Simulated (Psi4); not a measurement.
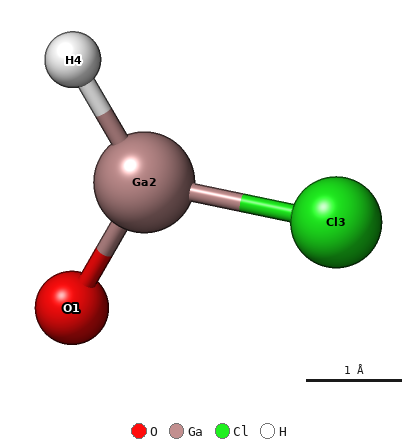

The structure as given in the input (ball-and-stick view, seen at a tilt; atoms are numbered from 1 in the order of the input). Sticks mark near contacts.

**Run report: GaHClO, single-point calculation**

System: GaHClO, multiplicity 2, SMILES [O][GaH][Cl].
Method: r2SCAN/def2-TZVPP, UKS (Psi4 1.11).

The geometry comes from this level: PBE0-D4/def2-TZVP.

The input (job.py)
```python
import psi4

psi4.set_memory('1600 MB')
psi4.set_num_threads(1)
psi4.core.set_output_file('run.log', False)

molecule = psi4.geometry("""
0 2
O     -1.739800    -0.117700    -0.212200
Ga     0.030900     0.144300    -0.061200
Cl     1.050700    -1.557300     0.708800
H      0.713700     1.470500    -0.455700
units angstrom
symmetry c1
""")

psi4.set_options({
    'basis': 'def2-TZVPP',
    'reference': 'uks',
    'scf_type': 'df',
    'guess': 'gwh',
})

energy_value = psi4.energy('R2SCAN')
print('E =', round(energy_value, 9))
for k, v in sorted(psi4.core.scalar_variables().items()):
    print(f'{k:45s} {v:18.10f}')
```

Run on 1 thread of INTEL XEON PLATINUM @ 2.30GHz (Emerald Rapids), 24 GiB of memory available, shared host.

Launched with:
```bash
python job.py
```

Output
```
=> Loading Basis Set <=

    Name: DEF2-TZVPP
    Role: ORBITAL
    Keyword: BASIS

         ---------------------------------------------------------
                                   SCF
                              UKS Reference
                        1 Threads,   1525 MiB Core
         ---------------------------------------------------------

  ==> Geometry <==

    Molecular point group: c1
    Full point group: C1

    Geometry (in Angstrom), charge = 0, multiplicity = 2:

       Center              X                  Y                   Z               Mass
    ------------   -----------------  -----------------  -----------------  -----------------
         O           -1.837096788749     0.253786200332    -0.350452132034    15.994914619570
         GA          -0.066396788749     0.515786200332    -0.199452132034    68.925573500000
         CL           0.953403211251    -1.185813799668     0.570547867966    34.968852682000
         H            0.616403211251     1.841986200332    -0.593952132034     1.007825032230

  Running in c1 symmetry.

  Rotational constants: A =      0.53708  B =      0.11750  C =      0.09641 [cm^-1]
  Rotational constants: A =  16101.19615  B =   3522.54846  C =   2890.23554 [MHz]
  Nuclear repulsion =  240.936454910321658

  Charge       = 0
  Multiplicity = 2
  Electrons    = 57
  Nalpha       = 29
  Nbeta        = 28

  ==> Algorithm <==

  SCF Algorithm Type is DF.
  DIIS enabled.
  MOM disabled.
  Fractional occupation disabled.
  Guess Type is GWH.
  Energy threshold   = 1.00e-06
  Density threshold  = 1.00e-06
  Integral threshold = 1.00e-12

  ==> Primary Basis <==

  Basis Set: DEF2-TZVPP
    Blend: DEF2-TZVPP
    Number of shells: 47
    Number of basis functions: 135
    Number of Cartesian functions: 154
    Spherical Harmonics?: true
    Max angular momentum: 3

  ==> DFT Potential <==

   => LibXC <=

    Version 7.1.2

   => Composite Functional: R2SCAN <=

    r2SCAN Meta-GGA XC Functional  (0.1021/acs.jpclett.0c02405)

    Deriv               =              1
    GGA                 =           TRUE
    Meta                =           TRUE

    Exchange Hybrid     =          FALSE
    MP2 Hybrid          =          FALSE

   => Exchange Functionals <=

    1.0000   XC_MGGA_X_R2SCAN

   => Correlation Functionals <=

    1.0000   XC_MGGA_C_R2SCAN

   => LibXC Density Thresholds  <==

    XC_MGGA_C_R2SCAN:  1.00E-15
    XC_MGGA_X_R2SCAN:  1.00E-11

   => Molecular Quadrature <=

    Radial Scheme          =       TREUTLER
    Pruning Scheme         =           NONE
    Nuclear Scheme         =       TREUTLER

    Blocking Scheme        =         OCTREE
    BS radius alpha        =              1
    Pruning alpha          =              1
    Radial Points          =             75
    Spherical Points       =            302
    Total Points           =          86622
    Total Blocks           =            723
    Max Points             =            256
    Max Functions          =            131
    Weights Tolerance      =       1.00E-15

   => Loading Basis Set <=

    Name: (DEF2-TZVPP AUX)
    Role: JKFIT
    Keyword: DF_BASIS_SCF

  ==> Integral Setup <==

  DFHelper Memory: AOs need 0.069 GiB; user supplied 0.521 GiB.
  SCF_SUBTYPE=INCORE selected. In-core MEM_DF algorithm will be used.
  Using in-core AOs.

  ==> MemDFJK: Density-Fitted J/K Matrices <==

    J tasked:                   Yes
    K tasked:                    No
    wK tasked:                   No
    Memory [MiB]:               533
    Algorithm:                 Core
    Schwarz Cutoff:           1E-12
    Mask sparsity (%):       4.9822
    Fitting Condition:        1E-10

   => Auxiliary Basis Set <=

  Basis Set: (DEF2-TZVPP AUX)
    Blend: DEF2-UNIVERSAL-JKFIT
    Number of shells: 129
    Number of basis functions: 489
    Number of Cartesian functions: 639
    Spherical Harmonics?: true
    Max angular momentum: 5

  Cached 100.0% of DFT collocation blocks in 0.597 [GiB].

  Minimum eigenvalue in the overlap matrix is 5.1929635418E-03.
  Reciprocal condition number of the overlap matrix is 1.1776437167E-03.
    Using symmetric orthogonalization.

  ==> Pre-Iterations <==

  SCF Guess: Generalized Wolfsberg-Helmholtz applied to core Hamiltonian.

   -------------------------------------------------------
    Irrep   Nso     Nmo     Nalpha   Nbeta   Ndocc  Nsocc
   -------------------------------------------------------
     A        135     135      29      28      28       1
   -------------------------------------------------------
    Total     135     135      29      28      28       1
   -------------------------------------------------------

  ==> Iterations <==

                           Total Energy        Delta E     RMS |[F,P]|

   @DF-UKS iter   1: -2393.70002930717146   -2.39370e+03   2.34977e-01 ADIIS
   @DF-UKS iter   2: -2301.12086505837306    9.25792e+01   8.84311e-02 ADIIS/DIIS
   @DF-UKS iter   3: -2451.76876289189386   -1.50648e+02   2.43846e-02 ADIIS/DIIS
   @DF-UKS iter   4: -2390.03314486281306    6.17356e+01   1.06316e-01 ADIIS
   @DF-UKS iter   5: -2449.36938333813259   -5.93362e+01   3.59924e-02 ADIIS/DIIS
   @DF-UKS iter   6: -2457.33016211658924   -7.96078e+00   2.34732e-02 ADIIS/DIIS
   @DF-UKS iter   7: -2459.97601762063550   -2.64586e+00   8.03231e-03 ADIIS/DIIS
   @DF-UKS iter   8: -2459.78814735405422    1.87870e-01   1.05782e-02 ADIIS/DIIS
   @DF-UKS iter   9: -2460.80891209675247   -1.02076e+00   1.81714e-03 ADIIS/DIIS
   @DF-UKS iter  10: -2460.83322698431402   -2.43149e-02   1.21569e-03 ADIIS/DIIS
   @DF-UKS iter  11: -2460.84524178033462   -1.20148e-02   2.29037e-04 ADIIS/DIIS
   @DF-UKS iter  12: -2460.84576665789155   -5.24878e-04   8.46789e-05 DIIS
   @DF-UKS iter  13: -2460.84581971572698   -5.30578e-05   3.71791e-05 DIIS
   @DF-UKS iter  14: -2460.84583815362748   -1.84379e-05   1.90892e-05 DIIS
   @DF-UKS iter  15: -2460.84584474815529   -6.59453e-06   9.06012e-06 DIIS
   @DF-UKS iter  16: -2460.84584698412255   -2.23597e-06   2.96294e-06 DIIS
   @DF-UKS iter  17: -2460.84584732307485   -3.38952e-07   1.07953e-06 DIIS
   @DF-UKS iter  18: -2460.84584735068620   -2.76113e-08   3.99453e-07 DIIS
  Energy and wave function converged.

  ==> Post-Iterations <==

   Electrons on quadrature grid:
      Nalpha   =   28.9999964291 ; deviation = -3.571e-06
      Nbeta    =   27.9999993512 ; deviation = -6.488e-07
      Ntotal   =   56.9999957804 ; deviation = -4.220e-06

   @Spin Contamination Metric:   5.994888643E-03
   @S^2 Expected:                7.500000000E-01
   @S^2 Observed:                7.559948886E-01
   @S   Expected:                5.000000000E-01
   @S   Observed:                5.000000000E-01

    Orbital Energies [Eh]
    ---------------------

    Alpha Occupied:

       1A   -372.024273     2A   -101.190347     3A    -45.774267
       4A    -40.499043     5A    -40.495503     6A    -40.494462
       7A    -19.018858     8A     -9.366615     9A     -7.107937
      10A     -7.103253    11A     -7.102412    12A     -5.486438
      13A     -3.756958    14A     -3.748586    15A     -3.745638
      16A     -0.949895    17A     -0.819831    18A     -0.798185
      19A     -0.797578    20A     -0.795771    21A     -0.785364
      22A     -0.757998    23A     -0.445819    24A     -0.394047
      25A     -0.348544    26A     -0.337569    27A     -0.325039
      28A     -0.305935    29A     -0.300713

    Alpha Virtual:

      30A     -0.069848    31A     -0.047971    32A      0.022473
      33A      0.106693    34A      0.134563    35A      0.165271
      36A      0.172341    37A      0.186196    38A      0.198628
      39A      0.222059    40A      0.230700    41A      0.256269
      42A      0.314943    43A      0.364322    44A      0.387768
      45A      0.393267    46A      0.403821    47A      0.444335
      48A      0.465195    49A      0.496032    50A      0.516062
      51A      0.520581    52A      0.552718    53A      0.577110
      54A      0.673966    55A      0.712597    56A      0.742064
      57A      0.779749    58A      0.816438    59A      0.842906
      60A      0.866722    61A      0.917787    62A      0.955249
      63A      0.979072    64A      1.006072    65A      1.018463
      66A      1.093620    67A      1.110673    68A      1.175238
      69A      1.234472    70A      1.275041    71A      1.419789
      72A      1.519161    73A      1.539809    74A      1.760413
      75A      1.766413    76A      1.845946    77A      1.854083
      78A      1.901057    79A      1.911102    80A      1.918130
      81A      1.979897    82A      2.097083    83A      2.099108
      84A      2.136642    85A      2.141294    86A      2.160958
      87A      2.221610    88A      2.260655    89A      2.266809
      90A      2.285125    91A      2.289123    92A      2.301411
      93A      2.335967    94A      2.469720    95A      2.536178
      96A      2.624960    97A      2.671345    98A      2.710319
      99A      2.783003   100A      2.889238   101A      3.165440
     102A      3.197353   103A      3.345809   104A      3.361351
     105A      3.557853   106A      3.742333   107A      3.882057
     108A      3.900493   109A      3.976623   110A      4.099507
     111A      4.170540   112A      4.565202   113A      5.141300
     114A      5.144322   115A      5.149170   116A      5.186991
     117A      5.262603   118A      5.272796   119A      5.300159
     120A      5.650141   121A      6.215268   122A      6.246016
     123A      6.530103   124A      6.542074   125A      6.805332
     126A      8.041802   127A      8.049901   128A      8.124300
     129A      8.160708   130A      8.185006   131A     10.760687
     132A     10.785712   133A     11.093202   134A     24.902897
     135A     43.320238

    Beta Occupied:

       1A   -372.024394     2A   -101.190067     3A    -45.773813
       4A    -40.498989     5A    -40.495114     6A    -40.494106
       7A    -18.988958     8A     -9.366485     9A     -7.107390
      10A     -7.103148    11A     -7.102204    12A     -5.485899
      13A     -3.756836    14A     -3.747907    15A     -3.744918
      16A     -0.876621    17A     -0.819034    18A     -0.798158
      19A     -0.796408    20A     -0.795756    21A     -0.775878
      22A     -0.753658    23A     -0.441051    24A     -0.352194
      25A     -0.333089    26A     -0.319607    27A     -0.295592
      28A     -0.286508

    Beta Virtual:

      29A     -0.200128    30A     -0.068986    31A     -0.042716
      32A      0.028135    33A      0.115932    34A      0.139062
      35A      0.166476    36A      0.174529    37A      0.192657
      38A      0.202052    39A      0.224372    40A      0.229799
      41A      0.258631    42A      0.319572    43A      0.365342
      44A      0.393325    45A      0.396887    46A      0.405021
      47A      0.449153    48A      0.466980    49A      0.511499
      50A      0.522025    51A      0.533089    52A      0.559643
      53A      0.592971    54A      0.693657    55A      0.716218
      56A      0.763076    57A      0.780361    58A      0.817764
      59A      0.846659    60A      0.873348    61A      0.923154
      62A      0.961498    63A      0.979082    64A      1.007672
      65A      1.023074    66A      1.096575    67A      1.114586
      68A      1.180670    69A      1.244641    70A      1.290124
      71A      1.426508    72A      1.567610    73A      1.614868
      74A      1.761730    75A      1.767216    76A      1.847887
      77A      1.869883    78A      1.907653    79A      1.919668
      80A      1.933593    81A      2.006186    82A      2.097602
      83A      2.099630    84A      2.140685    85A      2.143931
      86A      2.169605    87A      2.223517    88A      2.264359
      89A      2.271203    90A      2.286120    91A      2.291492
      92A      2.314086    93A      2.345791    94A      2.472859
      95A      2.543124    96A      2.633306    97A      2.694140
      98A      2.784819    99A      2.836515   100A      2.916947
     101A      3.166124   102A      3.231277   103A      3.352672
     104A      3.371089   105A      3.564710   106A      3.751500
     107A      3.888979   108A      3.905690   109A      3.984407
     110A      4.110802   111A      4.177816   112A      4.574276
     113A      5.213647   114A      5.214662   115A      5.227271
     116A      5.234725   117A      5.257091   118A      5.285292
     119A      5.353193   120A      5.677041   121A      6.320463
     122A      6.360893   123A      6.533786   124A      6.647739
     125A      6.840540   126A      8.042096   127A      8.050189
     128A      8.124907   129A      8.161501   130A      8.185906
     131A     10.760969   132A     10.786224   133A     11.094445
     134A     24.903216   135A     43.331114

    Final Occupation by Irrep:
              A
    DOCC [    28 ]
    SOCC [     1 ]
    NA   [    29 ]
    NB   [    28 ]

  @DF-UKS Final Energy: -2460.84584735068620

   => Energetics <=

    Nuclear Repulsion Energy =            240.9364549103216575
    One-Electron Energy =               -3903.8913508522045959
    Two-Electron Energy =                1314.3248613207049402
    DFT Exchange-Correlation Energy =    -112.2158127295076895
    Empirical Dispersion Energy =           0.0000000000000000
    VV10 Nonlocal Energy =                  0.0000000000000000
    Total Energy =                      -2460.8458473506861992

  UHF NO Occupations:
  HONO-2 :   27  A 1.9989582
  HONO-1 :   28  A 1.9987889
  HONO-0 :   29  A 1.0000000
  LUNO+0 :   30  A 0.0012111
  LUNO+1 :   31  A 0.0010418
  LUNO+2 :   32  A 0.0005108
  LUNO+3 :   33  A 0.0002240

Computation Completed

Properties will be evaluated at   0.000000,   0.000000,   0.000000 [a0]

Properties computed using the SCF density matrix

 Multipole Moments:

 ------------------------------------------------------------------------------------
     Multipole            Electronic (a.u.)      Nuclear  (a.u.)        Total (a.u.)
 ------------------------------------------------------------------------------------

 L = 1.  Multiply by 2.5417464519 to convert [e a0] to [Debye]
 Dipole X            :          0.2857548            0.1307370            0.4164918
 Dipole Y            :          1.1824068           -0.5616012            0.6208056
 Dipole Z            :         -0.3946613            0.2243643           -0.1702970
 Magnitude           :                                                    0.7667242

 ------------------------------------------------------------------------------------

	total time  =         13 seconds =       0.22 minutes
```

Standard output
```
E = -2460.845847351
CURRENT ENERGY                                  -2460.8458473507
CURRENT REFERENCE ENERGY                        -2460.8458473507
DD SOLVATION ENERGY                                 0.0000000000
DFT FUNCTIONAL TOTAL ENERGY                     -2460.8458473507
DFT TOTAL ENERGY                                -2460.8458473507
DFT VV10 ENERGY                                     0.0000000000
DFT XC ENERGY                                    -112.2158127295
GRID ELECTRONS ALPHA                               28.9999964291
GRID ELECTRONS BETA                                27.9999993512
GRID ELECTRONS TOTAL                               56.9999957804
NUCLEAR REPULSION ENERGY                          240.9364549103
ONE-ELECTRON ENERGY                             -3903.8913508522
PCM POLARIZATION ENERGY                             0.0000000000
PE ENERGY                                           0.0000000000
SCF ITERATION ENERGY                            -2460.8458473507
SCF ITERATIONS                                     18.0000000000
SCF TOTAL ENERGY                                -2460.8458473507
TWO-ELECTRON ENERGY                              1314.3248613207
XC GRID RADIAL POINTS                              75.0000000000
XC GRID SPHERICAL POINTS                          302.0000000000
XC GRID TOTAL POINTS                            86622.0000000000
```

Results in brief

```tsv
quantity	value
outcome	converged
total energy	−2460.845847 hartree
basis functions	135
⟨S²⟩	0.756
dipole moment	1.95 D
wall time	14 s
peak memory	0.89 GiB
```
